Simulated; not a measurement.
# Simulated STM of W2CS2 MXene, 2 layers, AB, part 2 of 3

Wanted: filled- and empty-state images of W2CS2 MXene, 2 layers, AB.

Plane-wave DFT, PBE-D4, built-in PAW (the session's first sound run).

So far. Step 2 (Relaxation): The lattice constant a goes from 3.125 to 3.245 Å.

**3. Band densities for the images**

This step: plane-wave DFT, PBE-D4, built-in PAW; Tersoff-Hamann images.

In the Tersoff-Hamann model the current follows the density of the states between the Fermi level and the bias, at the tip's place. That density is a faint tail, so the mesh is dense, empty bands are added and converged tightly, and narrow windows give the spectrum.

The cell differs from the one that the last finished run ended in (c 60.800 → 31.154 Å).

Contents of input.yaml:

```yaml
crystal:
  lattice:
    - [3.2447566951, 0.0, 0.0]
    - [-1.6223783475, 2.810041727, 0.0]
    - [0.0, 0.0, 31.1544986519]
  atoms:
    - { symbol: S, position: [0.3333333333, 0.6666666667, 0.2728337918] }
    - { symbol: W, position: [0.6666666667, 0.3333333333, 0.3248145608] }
    - { symbol: C, position: [0.0, 0.0, 0.3589607171] }
    - { symbol: W, position: [0.3333333333, 0.6666666667, 0.3931296907] }
    - { symbol: S, position: [0.6666666667, 0.3333333333, 0.4450537736] }
    - { symbol: S, position: [0.6666666667, 0.3333333333, 0.5549462264] }
    - { symbol: W, position: [0.0, 0.0, 0.6068703093] }
    - { symbol: C, position: [0.3333333333, 0.6666666667, 0.6410392829] }
    - { symbol: W, position: [0.6666666667, 0.3333333333, 0.6751854392] }
    - { symbol: S, position: [0.0, 0.0, 0.7271662082] }
kpoints:
  mp_grid: { grid: [24, 24, 1] }
hamiltonian:
  xc: pbe
  dispersion: d4
scf:
  occupations: { method: fermi_dirac, width: 0.05 }
  convergence: { dr2_threshold: 1.0e-09 }
  n_extra_bands: 18
efield:
  axis: 3
  dipole_correction: true
  ramp_position: 0.97
  ramp_width: 0.06
output:
  band_densities:
    - { e_range: [-1.2, 0] }
    - { e_range: [-2.0, 0] }
    - { e_range: [-2.8, 0] }
    - { e_range: [0, 1.2] }
    - { e_range: [0, 2.0] }
    - { e_range: [0, 2.8] }
    - { e_range: [-3.0, -2.8] }
    - { e_range: [-2.8, -2.6] }
    - { e_range: [-2.6, -2.4] }
    - { e_range: [-2.4, -2.2] }
    - { e_range: [-2.2, -2.0] }
    - { e_range: [-2.0, -1.8] }
    - { e_range: [-1.8, -1.6] }
    - { e_range: [-1.6, -1.4] }
    - { e_range: [-1.4, -1.2] }
    - { e_range: [-1.2, -1.0] }
    - { e_range: [-1.0, -0.8] }
    - { e_range: [-0.8, -0.6] }
    - { e_range: [-0.6, -0.4] }
    - { e_range: [-0.4, -0.2] }
    - { e_range: [-0.2, 0.0] }
    - { e_range: [0.0, 0.2] }
    - { e_range: [0.2, 0.4] }
    - { e_range: [0.4, 0.6] }
    - { e_range: [0.6, 0.8] }
    - { e_range: [0.8, 1.0] }
    - { e_range: [1.0, 1.2] }
    - { e_range: [1.2, 1.4] }
    - { e_range: [1.4, 1.6] }
    - { e_range: [1.6, 1.8] }
    - { e_range: [1.8, 2.0] }
    - { e_range: [2.0, 2.2] }
    - { e_range: [2.2, 2.4] }
    - { e_range: [2.4, 2.6] }
    - { e_range: [2.6, 2.8] }
    - { e_range: [2.8, 3.0] }
  band_residual_tolerance: 0.0001
  dos: { projected: true, e_range: [-5, 4] }
  write_potential: true
  write_density: true
  volumetric_format: npy
```

On the command line:

```console
dft run input.yaml --threads 4 --pin off --max-ram 6144MiB --backend cpu --events-out ev --progress --plain --runs-dir out
```

Numbers of over 12 decimals in the logs are rounded to 6 here.

Log:

```text
[...]
Crystal: 10 atoms, lattice volume = 284.064 Å³
Basis set: ecut = 420 eV, 5697 PW (Γ)
Bands: 62, of which v1, the nominal top of the filled ones, is band 44 counted from 1 (43 counted from 0)
Symmetry: 6 space group operations
k-points: 61 of 576 (time reversal used)
[...]
SCF iter   1: F=—  HF=-45656.397064 eV  |F-HF|=—  |Δ(HF+E_count)|=         —  Δρ=5.22e-3  dr2=1.72e-1  ethr=1.77e-3  p=0.000 e·Å  D=7.08e-14 V/Å  ΔV_dip=-0.00 eV  dr2_dipole=9.24e-7  V_vac-E_F(+/−)=5.20/5.20 eV  ⟨swp⟩=7.9  Hψ=19595  notcnv=0  defer=189
efield: sawtooth ramp at fractional position 0.9700 (set: `efield.ramp_position`, or a place that a band, a saddle search or an elastic batch's reference lends), width 0.0600; the density the first Hamiltonian is built on has a dipole p = 0.000 e·Å; the dipole correction subtracts the counter field D = 7.08e-14 V/Å, which shifts the + side's vacuum level by -0.00 eV against the − side's; the planar-averaged density in the ramp window peaks in size at 2.9e-5 e/Å³
[...]
SCF iter   2: F=—  HF=-45656.399448 eV  |F-HF|=—  |Δ(HF+E_count)|=   2.38e-3  Δρ=2.90e-3  dr2=1.15e-1  ethr=1.95e-4  p=-0.000 e·Å  D=-9.39e-6 V/Å  ΔV_dip=0.00 eV  dr2_dipole=1.02e-6  V_vac-E_F(+/−)=5.16/5.16 eV  ⟨swp⟩=3.3  Hψ=6860  notcnv=0  defer=498
[...]
SCF iter   8: F=-45656.386166 eV  HF=-45656.386166 eV  |F-HF|=2.50e-9  |Δ(HF+E_count)|=   1.06e-8  Δρ=6.37e-7  dr2=5.08e-10  ethr=1.14e-12  p=-0.000 e·Å  D=-1.49e-8 V/Å  ΔV_dip=0.00 eV  dr2_dipole=2.76e-16  V_vac-E_F(+/−)=5.06/5.06 eV  ⟨swp⟩=18.5  Hψ=22814  notcnv=0
SCF 1 converged in 8 iterations: F = -45656.386166 eV  dr2 = 5.08e-10
[...]
NSCF: frozen V_eff on 10 k-points
efield: sawtooth ramp at fractional position 0.9700 (kept from the solve that this one continues, or follows in the run), width 0.0600; the density the first Hamiltonian is built on has a dipole p = -0.000 e·Å; the dipole correction subtracts the counter field D = -1.49e-8 V/Å, which shifts the + side's vacuum level by +0.00 eV against the − side's; the planar-averaged density in the ramp window peaks in size at 4.1e-7 e/Å³
WARN: The output density's exchange-correlation potential varies sharply where the density is thin. Do not read a vacuum level from v_tot or v_xc, or from such a field of the output density. On a cell that repeats whose density bears no net charge and no dipole along the vacuum's axis use v_es (v_loc + v_h of the components); under efield.dipole_correction with no amplitude use v_es + v_field, which holds any externa [...]
SCF converged after 8 iterations
Free energy (F): -45656.386166 eV
[...]
Internal energy: -45656.359055 eV  (E = F + TS)
E sigma→0 (E₀):  -45656.372611 eV
Entropy (-TS):   -0.027110 eV (-2.711 meV/atom)
Fermi energy:    5.263115 eV
Dipole field:    D = 0.000000 V/Å  (p = 0.000000 e·Å, saw-weighted, corrected)
Work function:   Φ+ = 5.0590 eV   Φ− = 5.0590 eV
Levels:          The Fermi level and band energies are counted from a zero that moves with the ramp; work functions are not
[...]
--- Band table (eV; the first three rows and the last of 61) ---
  k-point 0: bands = [... 40 lower, 4.1593, 4.3189, 4.6000, 4.6000, 4.6353, 4.6353, 6.0175, 6.0175, ... 14 higher]
  k-point 1: bands = [... 40 lower, 4.0051, 4.1267, 4.6205, 4.6554, 4.6934, 4.7711, 6.0228, 6.0267, ... 14 higher]
  k-point 2: bands = [... 40 lower, 3.7020, 3.8034, 4.6486, 4.6821, 4.8399, 4.9502, 6.0394, 6.0539, ... 14 higher]
  k-point 60: bands = [... 40 lower, 4.4180, 4.5294, 4.5294, 4.6434, 4.7814, 4.7814, 6.8665, 6.9448, ... 14 higher]
--- Band densities, each state counted as filled ---
  window                                       electrons  max residual (eV)  cut levels
  e_range: [-1.2, 0]                            4.000000             6.8e-6           0
  e_range: [-2, 0]                              6.208333             6.8e-6           0
  e_range: [-2.8, 0]                            9.975694             6.8e-6           0
  e_range: [0, 1.2]                             5.062500             4.7e-5           0
  e_range: [0, 2]                              13.986111             4.7e-5           0
  e_range: [0, 2.8]                            18.159722             4.7e-5           0
  e_range: [-3, -2.8]                           1.593750             3.6e-6           0
  e_range: [-2.8, -2.6]                         0.895833             3.9e-6           0
  e_range: [-2.6, -2.4]                         0.659722             3.9e-6           0
  e_range: [-2.4, -2.2]                         0.909722             3.8e-6           0
  e_range: [-2.2, -2]                           1.302083             3.9e-6           0
  e_range: [-2, -1.8]                           0.791667             3.9e-6           0
  e_range: [-1.8, -1.6]                         0.458333             3.8e-6           0
  e_range: [-1.6, -1.4]                         0.395833             3.4e-6           0
  e_range: [-1.4, -1.2]                         0.562500             3.5e-6           0
  e_range: [-1.2, -1]                           0.461806             3.8e-6           0
  e_range: [-1, -0.8]                           0.510417             3.5e-6           0
  e_range: [-0.8, -0.6]                         1.097222             3.2e-6           0
  e_range: [-0.6, -0.4]                         0.576389             3.4e-6           0
  e_range: [-0.4, -0.2]                         0.562500             3.9e-6           0
  e_range: [-0.2, 0]                            0.791667             6.8e-6           0
  e_range: [0, 0.2]                             0.770833             4.7e-5           0
  e_range: [0.2, 0.4]                           0.604167             3.9e-5           0
  e_range: [0.4, 0.6]                           0.604167             4.7e-5           0
  e_range: [0.6, 0.8]                           1.555556             3.5e-5           0
  e_range: [0.8, 1]                             0.916667             3.5e-5           0
  e_range: [1, 1.2]                             0.611111             2.9e-5           0
  e_range: [1.2, 1.4]                           2.541667             3.5e-5           0
  e_range: [1.4, 1.6]                           1.666667             3.5e-5           0
  e_range: [1.6, 1.8]                           3.538194             3.4e-5           0
  e_range: [1.8, 2]                             1.177083             3.2e-5           0
  e_range: [2, 2.2]                             1.361111             3.2e-5           0
  e_range: [2.2, 2.4]                           0.840278             2.3e-5           0
  e_range: [2.4, 2.6]                           1.388889             2.8e-5           0
  e_range: [2.6, 2.8]                           0.583333             3.2e-5           0
  e_range: [2.8, 3]                             0.958333             3.5e-5           0
```

Wall time 52 s (4 threads of Arm Neoverse V1, shared host); peak memory 1.4 GiB.

Reading the cycles: dr2 is the Hartree energy of the density residual (eV), the measure of convergence; HF is the Harris–Foulkes estimate of the energy, which meets the free energy F at convergence.

This step gave:

```yaml
energy_at_zero_smearing: -45656.3726 eV
work_function_upper_face: 5.059 eV
dipole_along_the_normal: 6.03e-9 e·Å
decay_constant_at_minus_1p2_v: 1.270 Å⁻¹
decay_constant_at_minus_2_v: 1.331 Å⁻¹
decay_constant_at_minus_2p8_v: 1.375 Å⁻¹
decay_constant_at_plus_1p2_v: 1.211 Å⁻¹
decay_constant_at_plus_2_v: 1.100 Å⁻¹
decay_constant_at_plus_2p8_v: 1.084 Å⁻¹
```

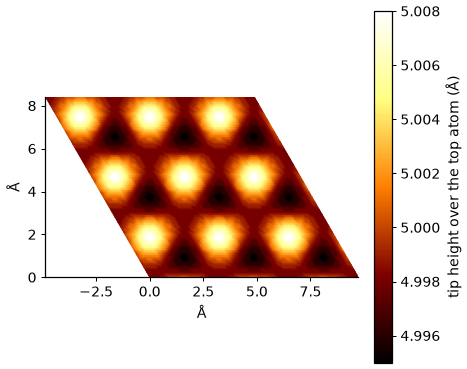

Tip height over the top atom over a1 and a2. Constant current at the density 4.225e-06 e/Å^3, sample bias +2.8 V. The cell is repeated, with its origin at the lower left corner.

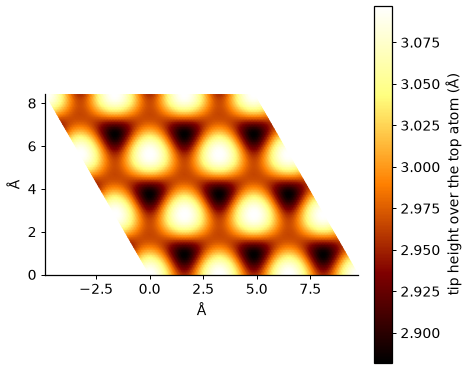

Tip height over the top atom over a1 and a2. Constant current at the density 3.051e-05 e/Å^3, sample bias -1.2 V. The cell is repeated, with its origin at the lower left corner.

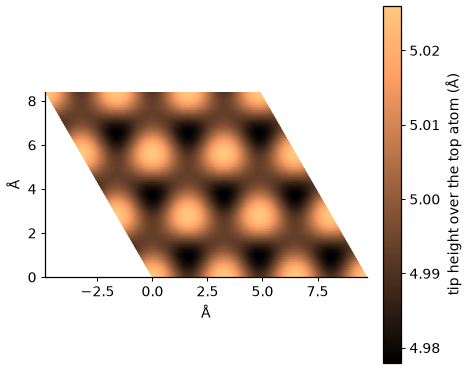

Tip height over the top atom over a1 and a2. Constant current at the density 3.823e-07 e/Å^3, sample bias -2.8 V. The cell is repeated, with its origin at the lower left corner.

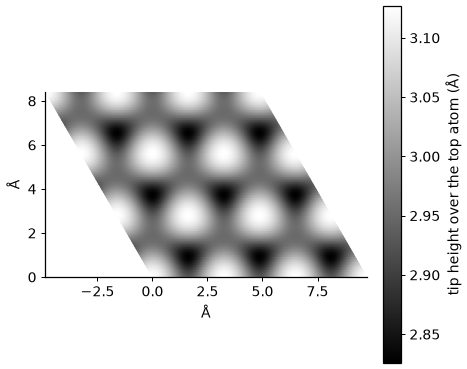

Tip height over the top atom over a1 and a2. Constant current at the density 4.935e-05 e/Å^3, sample bias -2 V. The cell is repeated, with its origin at the lower left corner.

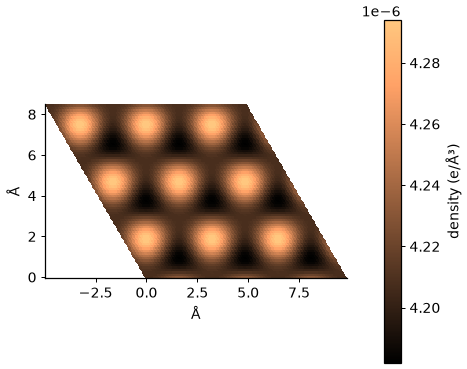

Density over a1 and a2. Constant height 5 Å over the top atom, sample bias +2.8 V. The cell is repeated, with its origin at the lower left corner.

The local density of states 4 A over the top atom by energy, zero at the Fermi level; values in e/(Å³ eV):

```csv
energy (eV),mean over the cell,over S (atom 10),over W (atom 9)
-2.90,3.0e-6,4.3e-6,2.2e-6
-2.50,3.1e-6,3.6e-6,2.8e-6
-2.10,4.2e-6,5.1e-6,3.6e-6
-1.50,1.2e-6,1.6e-6,9.1e-7
-1.10,1.1e-6,1.4e-6,9.2e-7
-0.70,1.3e-6,1.5e-6,1.1e-6
-0.30,1.9e-6,2.1e-6,1.8e-6
-0.10,5.5e-6,5.7e-6,5.4e-6
0.30,6.4e-6,6.6e-6,6.4e-6
0.70,5.5e-6,5.8e-6,5.4e-6
1.10,3.0e-6,3.1e-6,2.7e-6
1.50,2.6e-5,2.7e-5,2.5e-5
2.10,1.7e-5,1.7e-5,1.7e-5
2.50,1.1e-5,7.3e-6,8.7e-6
2.90,1.0e-5,8.6e-6,8.6e-6
```

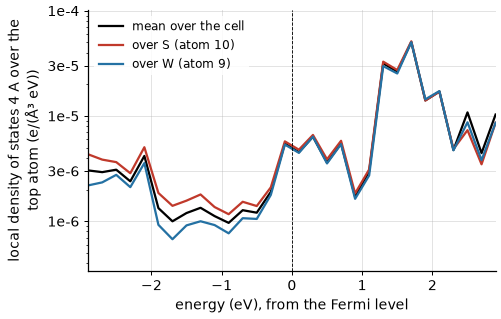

Local density of states 4 A over the top atom against energy.

States from 0 to 2.8 eV. Table of planar mean of the window's density by height over the top atom:

```csv
height over the top atom (Å),planar mean of the window's density (e/Å³)
1.50,0.00749
1.75,0.00442
2.00,0.00263
2.25,0.00156
2.50,9.2e-4
2.75,5.5e-4
3.00,3.2e-4
3.25,1.9e-4
3.50,1.1e-4
3.75,6.4e-5
4.00,3.7e-5
4.25,2.1e-5
4.50,1.2e-5
4.75,7.2e-6
5.00,4.2e-6
5.25,2.5e-6
5.50,1.5e-6
5.75,8.6e-7
6.00,5.1e-7
6.25,3.0e-7
6.50,1.8e-7
6.75,1.1e-7
```

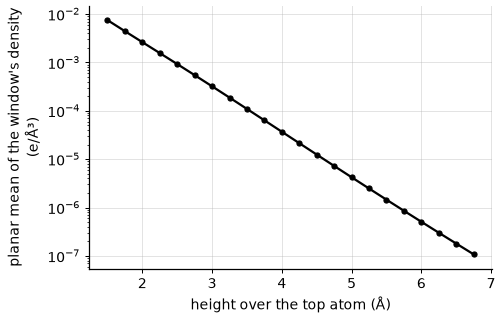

Planar mean of the window's density, plotted against height over the top atom.

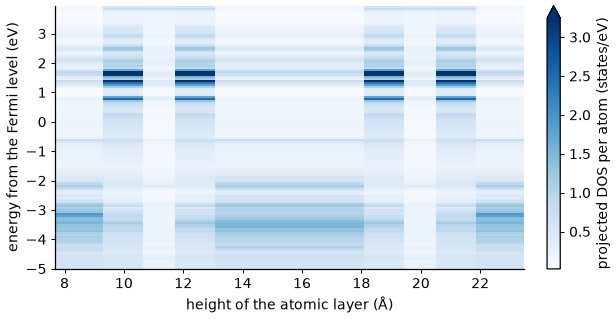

Projected DOS per atom over height of the atomic layer and energy from the Fermi level. Layers: S W C W S S W C W S from below.

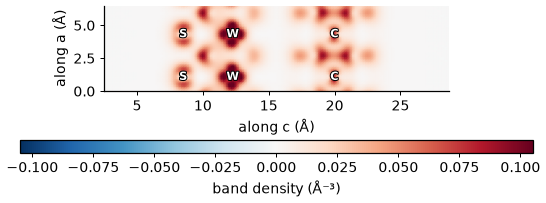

Band density in the ca plane at fractional y = 0.667, with atoms of S and W and C within 0.2 Å of it. The far vacuum is left out of the map.

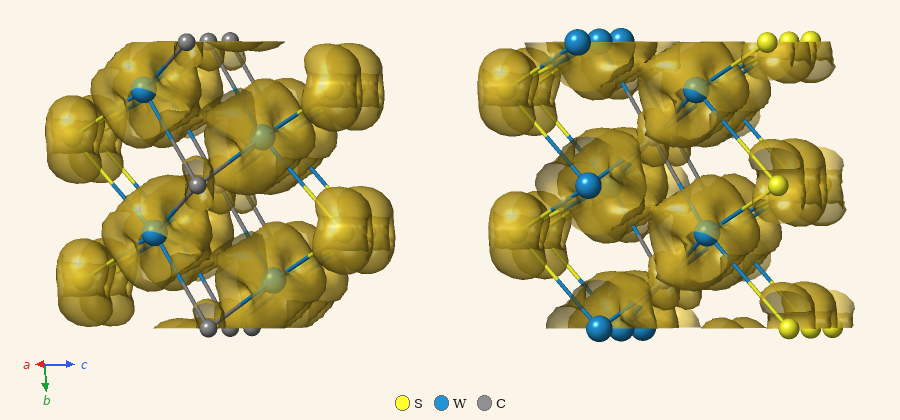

Surface of band density = 0.048 Å⁻³, which holds about 50 % of the integral of its size. 2×2×1 cells are drawn. Bonds to atoms that aren't drawn are left out.

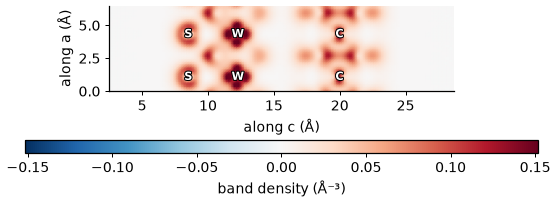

Band density in the ca plane at fractional y = 0.667, with atoms of S and W and C within 0.2 Å of it. The far vacuum is left out of the map.

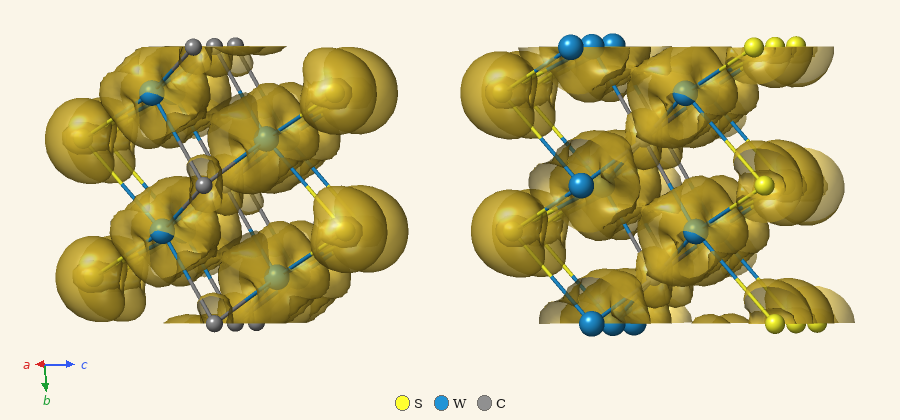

Surface of band density = 0.07 Å⁻³, which holds about 50 % of the integral of its size. 2×2×1 cells are drawn. Bonds to atoms that aren't drawn are left out.

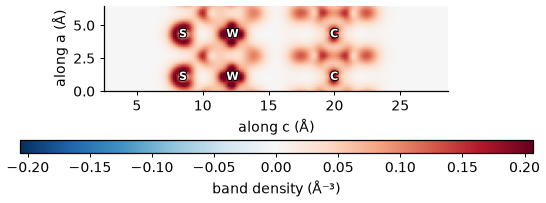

Band density in the ca plane at fractional y = 0.667, with atoms of S and W and C within 0.2 Å of it. The far vacuum is left out of the map.

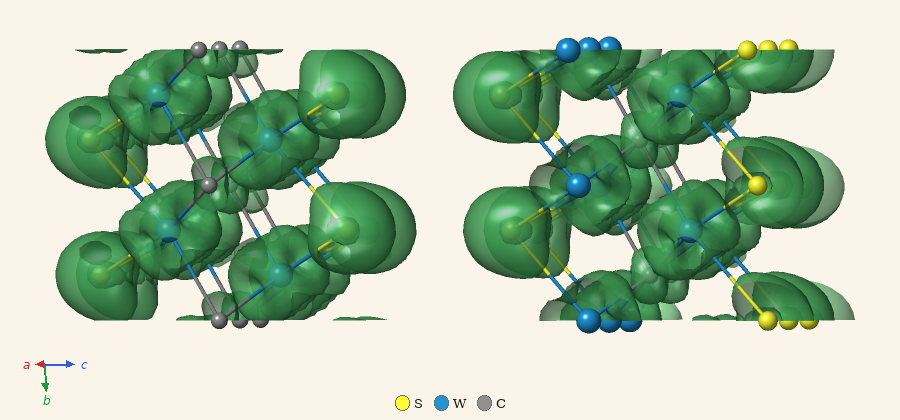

Surface of band density = 0.11 Å⁻³, which holds about 50 % of the integral of its size. 2×2×1 cells are drawn. Bonds to atoms that aren't drawn are left out.

By hand: a state at energy E under a flat barrier decays with κ = 0.512 √(barrier in eV) Å⁻¹. For the window at +1.2 V the mean barrier is 5.06 − (+0.60) = 4.46 eV, so κ = 1.08 Å⁻¹ for states at the zone centre; the fit gives 1.21 Å⁻¹. It is larger, as for states with momentum along the surface, which decay faster.

Over the biases and setpoints the corrugation runs from 0.0070 to 0.31 Å.

(Continued in part 3 of 3.)

[Logs are printed without paths, hosts, clocks, repeated set-up lines and the standing remarks that a program may print on its own settings, such as how far it seeks lower states.]

[Hosts, paths, dates, database ids (printed as entryN), source tags and the programs' standing remarks are cut or masked in the printed files.]
